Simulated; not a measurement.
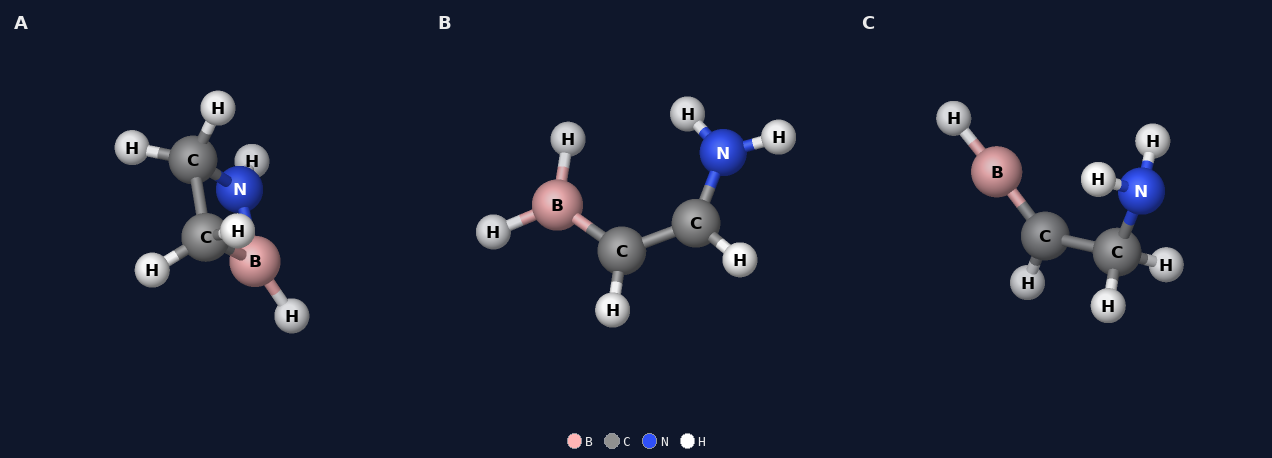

3 stationary structures of one formula. Geometries: PBE0-D4/def2-TZVP. Electronic energies: B3LYP-D4/def2-TZVPP, without zero-point energy. No frequency run is at hand to confirm each as a minimum. Each is one conformer, not always the lowest.

Which structure is the most stable?

A is lowest; B lies 16.2 kcal/mol above it, C lies 52.1 kcal/mol above it.

Timing: 3 timed runs behind this (B3LYP-D4/def2-TZVPP; inputs of 10 atoms) took 2.6 to 2.8 s of wall time each, on 2 threads of Arm Neoverse V1. The hosts were shared, and the program was a development build.
